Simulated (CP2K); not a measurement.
# C2H6AsB (SMILES C=CB[AsH2]), step by step

We compute a geometry optimisation (GFN1-xTB), then a geometry optimisation of C2H6AsB. 

Program for the calculation: CP2K 2026.2.

2 further runs of the same task are left out: 2 set aside as unsound or not needed.

## Step 1: The structure to begin with

C2H6AsB: 10 atoms, total charge 0, spin state singlet. SMILES: `C=CB[AsH2]`. The shape comes from GFN2-xTB, which is rough for such elements, and wasn't checked as a minimum. This is one conformer, not always the lowest. The run starts from this shape.

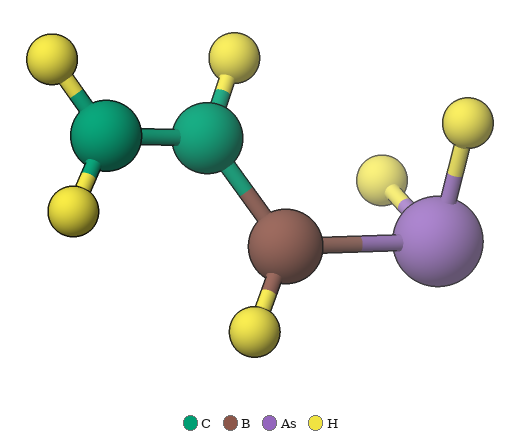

Viewed from a chosen angle; carbon teal, boron brown, arsenic purple, hydrogen yellow.

## Step 2: A structure relaxation at GFN1-xTB (run 1)

The input, molecule.pdb:

```
HETATM    1 C    MOL A   1       1.317   1.299  -0.406  1.00  0.00           C
HETATM    2 C    MOL A   1       0.340   0.548   0.105  1.00  0.00           C
HETATM    3 B    MOL A   1      -0.192  -0.739  -0.561  1.00  0.00           B
HETATM    4 As   MOL A   1      -1.676  -1.822   0.309  1.00  0.00          AS
HETATM    5 H    MOL A   1       1.681   2.198   0.071  1.00  0.00           H
HETATM    6 H    MOL A   1       1.794   1.039  -1.338  1.00  0.00           H
HETATM    7 H    MOL A   1      -0.091   0.882   1.047  1.00  0.00           H
HETATM    8 H    MOL A   1       0.289  -1.080  -1.577  1.00  0.00           H
HETATM    9 H    MOL A   1      -1.014  -1.744   1.663  1.00  0.00           H
HETATM   10 H    MOL A   1      -2.447  -0.581   0.687  1.00  0.00           H
END
```

The input, qs.inp:

```
&GLOBAL
  PROJECT qs
  RUN_TYPE GEO_OPT
  PRINT_LEVEL LOW
&END GLOBAL

&FORCE_EVAL
  METHOD QS
  &DFT
    CHARGE 0
    MULTIPLICITY 1
    &QS
      METHOD XTB
      EPS_DEFAULT 1.0E-10
      &XTB
        GFN_TYPE TBLITE
        &TBLITE
          METHOD GFN1
        &END TBLITE
        CHECK_ATOMIC_CHARGES F
      &END XTB
    &END QS
    &POISSON
      PERIODIC NONE
      POISSON_SOLVER ANALYTIC
    &END POISSON
    &SCF
      SCF_GUESS ATOMIC
      EPS_SCF 1.0E-07
      MAX_SCF 150
      ADDED_MOS 2
      &DIAGONALIZATION
        ALGORITHM STANDARD
      &END DIAGONALIZATION
      &MIXING
        METHOD DIRECT_P_MIXING
        ALPHA 0.4
      &END MIXING
      &SMEAR ON
        METHOD FERMI_DIRAC
        ELECTRONIC_TEMPERATURE [K] 300
      &END SMEAR
    &END SCF
    &PRINT
      &MOMENTS
        PERIODIC F
        REFERENCE COM
        MAX_MOMENT 1
      &END MOMENTS
      &MULLIKEN OFF
      &END MULLIKEN
      &HIRSHFELD OFF
      &END HIRSHFELD
    &END PRINT
  &END DFT
  &SUBSYS
    &CELL
      ABC [angstrom] 20.2 20 19.2
      PERIODIC NONE
    &END CELL
    &TOPOLOGY
      COORD_FILE_NAME molecule.pdb
      COORD_FILE_FORMAT PDB
      CONN_FILE_FORMAT OFF
      &CENTER_COORDINATES
      &END CENTER_COORDINATES
    &END TOPOLOGY
  &END SUBSYS
&END FORCE_EVAL

&MOTION
  &GEO_OPT
    OPTIMIZER LBFGS
    MAX_ITER 100
    MAX_FORCE 4.5E-04
    RMS_FORCE 3.0E-04
  &END GEO_OPT
  &PRINT
    &TRAJECTORY
      &EACH
        GEO_OPT 1
      &END EACH
    &END TRAJECTORY
    &FORCES ON
      &EACH
        GEO_OPT 1
      &END EACH
    &END FORCES
    &RESTART OFF
    &END RESTART
    &RESTART_HISTORY OFF
    &END RESTART_HISTORY
  &END PRINT
&END MOTION
```

The run is started by

```bash
$ OMP_NUM_THREADS=1 cp2k.psmp qs.inp > qs.out
```

Output:

```text
CP2K| version string:                                       CP2K version 2026.2
 CP2K| Input file name                                                    qs.inp

 GLOBAL| Basis set file name                                           BASIS_SET
 GLOBAL| Potential file name                                           POTENTIAL
 GLOBAL| Coordinate file name                                       molecule.pdb
 GLOBAL| Method name                                                        CP2K
 GLOBAL| Project name                                                         qs
 GLOBAL| Run type                                                        GEO_OPT
 GLOBAL| FFT library                                                       FFTW3
 GLOBAL| Diagonalization library                                       ScaLAPACK
 GLOBAL| Global print level                                                  LOW
 GLOBAL| Total number of message passing processes                             1
 GLOBAL| Number of threads for this process                                    1
 GLOBAL| CPU model name                                                  UNKNOWN

                  #####   #####        #     #   #     #       #
                 #     # #     #      #    ##### #     #   # #####  ####
                 #     # #           #       #   ###   #       #   #    #
                 #     #  #####     #        #   #  #  #   #   #   ######
                 #   # #       #   #         #   #   # #   #   #   #
                 #    #  #     #  #          #   #  #  # # #   #    #   #
                  #### #  #####  #           #   ###   ##  #   #     ###

                                   GFN1-xTB
                                 Version 0.0

 TOTAL NUMBERS AND MAXIMUM NUMBERS

  Total number of            - Atomic kinds:                                   4
                             - Atoms:                                         10
                             - Shell sets:                                    21
                             - Shells:                                        21
                             - Primitive Cartesian functions:                118
                             - Cartesian basis functions:                     34
                             - Spherical basis functions:                     33

  Maximum angular momentum of the orbital basis functions:                     2

 SCF PARAMETERS         Density guess:                                    ATOMIC
                        --------------------------------------------------------
                        max_scf:                                             150
                        max_scf_history:                                       0
                        max_diis:                                              4
                        --------------------------------------------------------
                        eps_scf:                                        1.00E-07
                        eps_scf_history:                                0.00E+00
                        eps_diis:                                       1.00E-01
                        eps_eigval:                                     1.00E-05
                        --------------------------------------------------------
                        level_shift [a.u.]:                             0.000000
                        added MOs                                        22    0
                        --------------------------------------------------------
                        Mixing method:                           DIRECT_P_MIXING
                        --------------------------------------------------------
                        Smear method:                                FERMI_DIRAC
                        Electronic temperature [K]:                        300.0
                        Electronic temperature [a.u.]:                  9.50E-04
                        Accuracy threshold:                             1.00E-10
                        --------------------------------------------------------
                        No outer SCF

 *******************************************************************************
 ***                     STARTING GEOMETRY OPTIMIZATION                      ***
 ***                                 L-BFGS                                  ***
 *******************************************************************************

 L-BFGS| RUNNING THE L-BFGS-B CODE
 L-BFGS| Machine precision = 2.220D-16

 L-BFGS| N =           30    M =            5
 L-BFGS| This problem is unconstrained.

 L-BFGS| At X0         0 variables are exactly at the bounds

 --------------------------
 OPTIMIZATION STEP:      1
 --------------------------

 Extrapolation method: initial_guess

 Number of electrons:                                                         22
 Number of occupied orbitals:                                                 11
 Number of molecular orbitals:                                                33

 Number of orbital functions:                                                 33
 Number of independent orbital functions:                                     33

 SCF WAVEFUNCTION OPTIMIZATION

[... 20 lines left out ...]
  Repulsive potential energy:                                   0.14695600654939
[... 5 lines left out ...]
  Fermi energy:                                                -0.34736480777267
[... 6 lines left out ...]
 TB_DIPOLE| Moment [a.u.]           0.05929109       0.05280315      -0.02688827
[... 35 lines left out ...]
  Core Hamiltonian energy:                                    -11.25254427628871
[... 5 lines left out ...]
  Electronic entropic energy:                                  -0.00000000000000
[... 6 lines left out ...]
 TB_DIPOLE| Ref. Point [Bohr]      17.85126220      16.66403959      18.54267105
[... 32 lines left out ...]
  *** SCF run converged in    12 steps ***
[... 5 lines left out ...]
  Non-self consistent dispersion energy:                       -0.00323159161838
[... 7 lines left out ...]
 TB_DIPOLE| Dipole type                                             non-periodic
[... 12 lines left out ...]
 OPT| Total energy [hartree]                                      -11.1698512339
[... 13 lines left out ...]
 OPT| Convergence limit for maximum gradient                        0.0004500000
[... 36 lines left out ...]
  *** SCF run converged in    10 steps ***
[... 5 lines left out ...]
  Non-self consistent dispersion energy:                       -0.00323060574038
[... 7 lines left out ...]
 TB_DIPOLE| Dipole type                                             non-periodic
[... 12 lines left out ...]
 OPT| Total energy [hartree]                                      -11.1699299606
[... 13 lines left out ...]
 OPT| Convergence limit for maximum gradient                        0.0004500000
[... 35 lines left out ...]
  *** SCF run converged in     9 steps ***
[... 5 lines left out ...]
  Non-self consistent dispersion energy:                       -0.00322984687775
[... 7 lines left out ...]
 TB_DIPOLE| Dipole type                                             non-periodic
[... 12 lines left out ...]
 OPT| Total energy [hartree]                                      -11.1699560598
[... 13 lines left out ...]
 OPT| Convergence limit for maximum gradient                        0.0004500000
[... 35 lines left out ...]
  *** SCF run converged in     9 steps ***
[... 5 lines left out ...]
  Non-self consistent dispersion energy:                       -0.00322921618851
[... 7 lines left out ...]
 TB_DIPOLE| Dipole type                                             non-periodic
[... 12 lines left out ...]
 OPT| Total energy [hartree]                                      -11.1699742514
[... 13 lines left out ...]
 OPT| Convergence limit for maximum gradient                        0.0004500000
[... 35 lines left out ...]
  *** SCF run converged in     9 steps ***
[... 5 lines left out ...]
  Non-self consistent dispersion energy:                       -0.00322873104353
[... 7 lines left out ...]
 TB_DIPOLE| Dipole type                                             non-periodic
[... 12 lines left out ...]
 OPT| Total energy [hartree]                                      -11.1699906186
[... 13 lines left out ...]
 OPT| Convergence limit for maximum gradient                        0.0004500000
[... 34 lines left out ...]
  *** SCF run converged in     8 steps ***
[... 5 lines left out ...]
  Non-self consistent dispersion energy:                       -0.00322877553745
[... 7 lines left out ...]
 TB_DIPOLE| Dipole type                                             non-periodic
[... 12 lines left out ...]
 OPT| Total energy [hartree]                                      -11.1700051204
[... 13 lines left out ...]
 OPT| Convergence limit for maximum gradient                        0.0004500000
[... 35 lines left out ...]
  *** SCF run converged in     9 steps ***
[... 5 lines left out ...]
  Non-self consistent dispersion energy:                       -0.00322925773222
[... 7 lines left out ...]
 TB_DIPOLE| Dipole type                                             non-periodic
[... 12 lines left out ...]
 OPT| Total energy [hartree]                                      -11.1700094536
[... 13 lines left out ...]
 OPT| Convergence limit for maximum gradient                        0.0004500000
[... 34 lines left out ...]
  *** SCF run converged in     8 steps ***
[... 5 lines left out ...]
  Non-self consistent dispersion energy:                       -0.00322943530352
[... 1 line left out ...]
  Electronic entropic energy:                                  -0.00000000000000
  Fermi energy:                                                -0.34710258899663

  Total energy:                                               -11.17001434090719
  Total energy (extrapolated to T->0):                        -11.17001434090719

 TB_DIPOLE| Dipole type                                             non-periodic
 TB_DIPOLE| Ref. Point [Bohr]      17.93316657      16.55981321      18.31033467
 TB_DIPOLE| Moment [a.u.]           0.04287259       0.05276404      -0.00114244
 TB_DIPOLE| Moment [Debye]          0.10897125       0.13411280      -0.00290378
 TB_DIPOLE| Derivative [a.u.]       0.00000000       0.00000000       0.00000000

 ENERGY| Total FORCE_EVAL ( QS ) energy [hartree]            -11.170014340907192

 L-BFGS| At iterate    8    f= -1.11700D+01    |proj g|=  4.45850D-04

 OPT| **************************************************************************
 OPT| Step number                                                              8
 OPT| Optimization method                                                  LBFGS
 OPT| Total energy [hartree]                                      -11.1700143409
 OPT| Effective energy change [hartree]                            -0.0000048873
 OPT| Decrease in energy                                                     YES
 OPT| Used time [s]                                                        0.033
 OPT|
 OPT| Maximum step size                                             0.0017951426
 OPT| Convergence limit for maximum step size                       0.0030000000
 OPT| Maximum step size is converged                                         YES
 OPT|
 OPT| RMS step size                                                 0.0008975208
 OPT| Convergence limit for RMS step size                           0.0015000000
 OPT| RMS step size is converged                                             YES
 OPT|
 OPT| Maximum gradient                                              0.0004458502
 OPT| Convergence limit for maximum gradient                        0.0004500000
 OPT| Maximum gradient is converged                                          YES
 OPT|
 OPT| RMS gradient                                                  0.0002216570
 OPT| Convergence limit for RMS gradient                            0.0003000000
 OPT| RMS gradient is converged                                              YES
 OPT| **************************************************************************
 OPT| Estimated peak process memory after this step [MiB]                    145

 *******************************************************************************
 ***                    GEOMETRY OPTIMIZATION COMPLETED                      ***
 *******************************************************************************

 write_final_structure: Optimization converged, writing XYZ file gladly:
  qs-FINAL-1_8.xyz

 write_final_structure: Optimization converged, writing CIF file gladly:
  qs-FINAL-1_8.cif

 write_final_structure: Done!

                    Reevaluating energy at the minimum

 Extrapolation method: ASPC

 Number of electrons:                                                         22
 Number of occupied orbitals:                                                 11
 Number of molecular orbitals:                                                33

 Number of orbital functions:                                                 33
 Number of independent orbital functions:                                     33

 SCF WAVEFUNCTION OPTIMIZATION

  Step     Update method      Time    Convergence         Total energy    Change
  ------------------------------------------------------------------------------
     1 TBLite/Diag 0.40E+00    0.0     0.00000005       -11.1700143409 -1.12E+01

  *** SCF run converged in     1 steps ***

  Core Hamiltonian energy:                                    -11.31373102416131
  Repulsive potential energy:                                   0.14468672297348
  Electrostatic energy:                                         0.00225939558418
  Self-consistent dispersion energy:                            0.00000000000000
  Non-self consistent dispersion energy:                       -0.00322943530352
  Correction for halogen bonding:                               0.00000000000000
  Electronic entropic energy:                                  -0.00000000000000
  Fermi energy:                                                -0.34710258824202

  Total energy:                                               -11.17001434090718
  Total energy (extrapolated to T->0):                        -11.17001434090718

 TB_DIPOLE| Dipole type                                             non-periodic
 TB_DIPOLE| Ref. Point [Bohr]      17.93316657      16.55981321      18.31033467
 TB_DIPOLE| Moment [a.u.]           0.04287234       0.05276376      -0.00114243
 TB_DIPOLE| Moment [Debye]          0.10897062       0.13411208      -0.00290377
 TB_DIPOLE| Derivative [a.u.]       0.00000000       0.00000000       0.00000000

 ENERGY| Total FORCE_EVAL ( QS ) energy [hartree]            -11.170014340907176

 MEMORY| Estimated peak process memory [MiB]                                 145

 -------------------------------------------------------------------------------
 -                                                                             -
 -                                T I M I N G                                  -
 -                                                                             -
 -------------------------------------------------------------------------------
 SUBROUTINE                       CALLS  ASD         SELF TIME        TOTAL TIME
                                MAXIMUM       AVERAGE  MAXIMUM  AVERAGE  MAXIMUM
 CP2K                                 1  1.0    0.004    0.004    0.394    0.394
 cp_geo_opt                           1  2.0    0.000    0.000    0.379    0.379
 geoopt_lbfgs                         1  3.0    0.000    0.000    0.379    0.379
 cp_eval_at                          11  4.9    0.002    0.002    0.374    0.374
 cp_opt_gopt_step                     8  4.0    0.002    0.002    0.368    0.368
 qs_forces                           10  6.0    0.001    0.001    0.362    0.362
 qs_energies                         11  6.8    0.001    0.001    0.312    0.312
 scf_env_do_scf                      11  7.8    0.000    0.000    0.231    0.231
 scf_env_do_scf_inner_loop          101  9.0    0.014    0.014    0.230    0.230
 qs_scf_new_mos                     101 10.0    0.002    0.002    0.183    0.183
 cp_dbcsr_plus_fm_fm_t              122 11.8    0.002    0.002    0.112    0.112
 calculate_dm_sparse                112 11.0    0.001    0.001    0.104    0.104
 dbcsr_multiply_generic             162 12.9    0.006    0.006    0.098    0.098
 init_scf_run                        11  7.8    0.000    0.000    0.051    0.051
 scf_env_initial_rho_setup           11  8.8    0.000    0.000    0.048    0.048
 -------------------------------------------------------------------------------

 -------------------------------------------------------------------------------
```

Run time: 0.79 s. Hardware: 1 thread of Arm Neoverse N1, shared host; peak memory 0.14 GiB.

The path in brief:

| step | energy from the first frame kept (eV) | largest force (eV/Å) |
| --- | --- | --- |
| 1 | 0.0000 | 0.2672 |
| 2 | -0.0021 | 0.0990 |
| 3 | -0.0029 | 0.1235 |
| 4 | -0.0033 | 0.0885 |
| 5 | -0.0038 | 0.0565 |
| 6 | -0.0042 | 0.0493 |
| 7 | -0.0043 | 0.0570 |
| 8 | -0.0044 | 0.0310 |
| 9 | -0.0044 | 0.0310 |

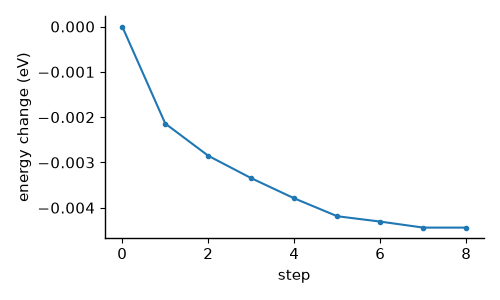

Energy along the run.

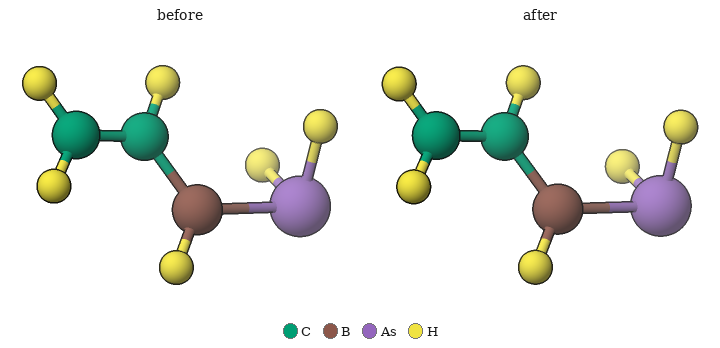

Before and after, at one scale.

After the run. Bond lengths: C1–C2 1.335 Å, C2–B3 1.542 Å, B3–As4 2.035 Å, C1–H5 1.085 Å, C1–H6 1.083 Å, C2–H7 1.087 Å, B3–H8 1.197 Å, As4–H9 1.498 Å, As4–H10 1.498 Å. Some angles: C1–C2–B3 123.8°, C2–B3–As4 121.4°, C1–C2–H7 117.8°, B3–C2–H7 118.4°, C2–C1–H5 122.9°, C2–C1–H6 122.0°, C2–B3–H8 116.7°, As4–B3–H8 121.9°, B3–As4–H9 91.4°, B3–As4–H10 91.8°.

[end of part 1 of 2]
